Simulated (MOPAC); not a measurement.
# AlHBr (SMILES [AlH][Br]): PM6-D3H4

Aim: the vertical ionisation energy of AlHBr at PM6-D3H4, from 2 runs. 

The results are computed with MOPAC 23.2.5.

11 further runs of the same task are left out: 1 that didn't finish, 10 set aside as unsound or not needed.

### 1 The molecule

The species is AlHBr (3 atoms), meant as a doublet with charge 0. SMILES: `[AlH][Br]`. Geometry: optimised at PM6-D3H4.

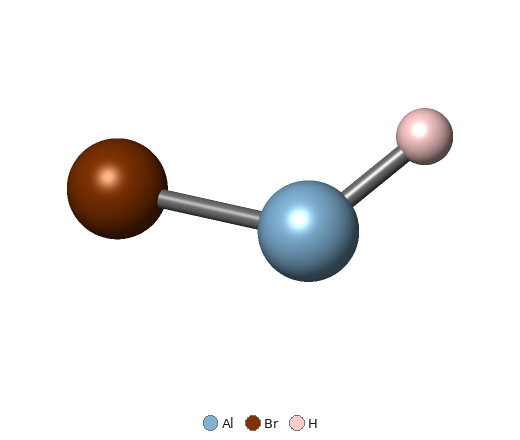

Viewed from a chosen angle; aluminium light blue, bromine brown, hydrogen pink.

### 2 The harmonic vibrations at PM6-D3H4

File albrh.mop:

```
PM6-D3H4 DOUBLET THERMO FORCE AUX(PRECISION=6) THREADS=1
AlBrH charge 0

Al    -0.279542 1    -0.588331 1    -0.219047 1
Br     1.591124 1     0.014388 1     0.867991 1
H     -1.380293 1     0.433885 1    -0.703039 1
```

The run is started by

```sh
$ mopac albrh.mop
```

albrh.out:

```text
MOPAC v23.2.5
PM6-D3H4 CALCULATION RESULTS
[...]
           Empirical Formula: H Al Br  =     3 atoms
      MOLECULAR POINT GROUP   :   Cs
[...]
 DIPOLE           X         Y         Z       TOTAL
 POINT-CHG.    -2.589    -0.272     0.000     2.604
 HYBRID         0.930     0.334    -0.000     0.988
 SUM           -1.660     0.062    -0.000     1.661
          GRADIENT NORM =   0.01016
[...]
          ZERO POINT ENERGY       4.992 KCAL/MOL
[...]
 FREQUENCY           492.08         Al1 -- Br2         +68.1% (108.5%)     99.9%
[...]
 FREQUENCY           553.51         Al1 -- H 3         +95.7% ( 99.3%)      0.3%
[...]
 FREQUENCY          2446.25         Al1 -- H 3         +99.8% (100.0%)    100.0%
[...]
   TEMP. (K)   PARTITION FUNCTION   H.O.F.    ENTHALPY  HEAT CAPACITY ENTROPY
                                   KCAL/MOL   CAL/MOLE    CAL/K/MOL  CAL/K/MOL
 298.00  VIB.     0.1184D+01                   261.6503     2.4005     1.2141
         ROT.     0.1059D+05                   888.2803     2.9808    21.3973
         INT.     0.1254D+05                  1149.9306     5.3813    22.6115
         TRA.     0.1083D+28                  1480.4672     4.9680    39.9422
         TOT.                       33.064    2630.3978    10.3493    62.5537
 200.00  VIB.     0.1049D+01                    72.1158     1.3765     0.4565
         ROT.     0.5822D+04                   596.1613     2.9808    20.2087
[...]
           FORCE CONSTANT IN CARTESIAN COORDINATES (Millidynes/A)
    ATOM   CHEMICAL       X               Y               Z
   NUMBER   SYMBOL  FORCE CONSTANT  FORCE CONSTANT  FORCE CONSTANT
      1      Al        4.018352        2.574122        0.010982
      2      Br        2.960782        0.083230        0.001215
      3       H        1.200934        2.393764        0.002419
[...]
 * JOB ENDED NORMALLY *
[...]
```

Run time: 0.14 s. Hardware: 1 thread of Arm Neoverse N1, shared host.

### 3 The singlet cation: the energy at PM6-D3H4

File mol.mop:

```
PM6-D3H4 1SCF DISP CHARGE=1 AUX(PRECISION=6) T=10M THREADS=1
energy of AlBrH

Al -0.279542 1 -0.588331 1 -0.219047 1
Br 1.591124 1 0.014388 1 0.867991 1
H -1.380293 1 0.433885 1 -0.703039 1
```

The run is started by

```sh
$ mopac mol.mop
```

mol.out, shortened:

```text
MOPAC v23.2.5
PM6-D3H4 CALCULATION RESULTS
[...]
           Empirical Formula: H Al Br  =     3 atoms
      MOLECULAR POINT GROUP   :   Cs
[...]
     SCF FIELD WAS ACHIEVED
[...]
                              SUM =        214.58845 KCAL/MOL = FINAL HEAT OF FORMATION
          TOTAL ENERGY            =       -283.82567 EV
          ELECTRONIC ENERGY       =       -442.11279 EV
          CORE-CORE REPULSION     =        158.28712 EV
          COSMO AREA              =         98.68 SQUARE ANGSTROMS
          COSMO VOLUME            =         86.13 CUBIC ANGSTROMS
          IONIZATION POTENTIAL    =         16.170097 EV
          HOMO LUMO ENERGIES (EV) =        -16.170 -7.523
          NO. OF FILLED LEVELS    =          5
          MOLECULAR WEIGHT        =        107.8934         POINT GROUP:  Cs
[...]
                             CARTESIAN COORDINATES
   1   Al       -0.279542000    -0.588331000    -0.219047000
   2   Br        1.591124000     0.014388000     0.867991000
   3    H       -1.380293000     0.433885000    -0.703039000
           Empirical Formula: H Al Br  =     3 atoms
      MOLECULAR POINT GROUP   :   Cs
[...]
              NET ATOMIC CHARGES AND DIPOLE CONTRIBUTIONS
  ATOM NO.   TYPE          CHARGE      No. of ELECS.   s-Pop       p-Pop       d-Pop
    1         Al           0.943918        2.0561     1.06143     0.96919     0.02547
    2         Br          -0.019998        7.0200     1.98312     5.03252     0.00436
    3          H           0.076080        0.9239     0.92392
 DIPOLE           X         Y         Z       TOTAL
 POINT-CHG.    -7.187    -1.874    -4.126     8.496
 HYBRID         0.590    -1.195     0.186     1.346
 SUM           -6.597    -3.070    -3.940     8.275
[...]
 * JOB ENDED NORMALLY *
[...]
```

Run time: 0.04 s. Hardware: 1 thread of Arm Neoverse N1, shared host.

### 4 What came out

Level: PM6-D3H4.

| quantity | value |
| --- | --- |
| run 2, PM6-D3H4: heat of formation | 33.1 kcal/mol |
| run 2, PM6-D3H4: lowest harmonic wavenumber | 492 cm⁻¹ |
| run 2, PM6-D3H4: highest harmonic wavenumber | 2446 cm⁻¹ |
| run 2, PM6-D3H4: zero-point energy | 20.9 kJ/mol |
| singlet cation: total energy | -10.43040 Eh |
| singlet cation: HOMO energy | -16.17 eV |
| singlet cation: LUMO energy | -7.52 eV |
| singlet cation: HOMO–LUMO gap | 8.65 eV |
| singlet cation: dispersion energy | -0.45 kJ/mol |
| singlet cation: heat of formation | 214.6 kcal/mol |
| vertical ionisation energy (to the singlet cation) | 7.872 eV |

**Reading.** Removing an electron at fixed nuclei costs 7.87 eV (182 kcal/mol). Only the singlet of the ionised species was computed; a triplet could lie lower. All 3 modes (run 2, PM6-D3H4) are real, so the shape is a minimum at this level.
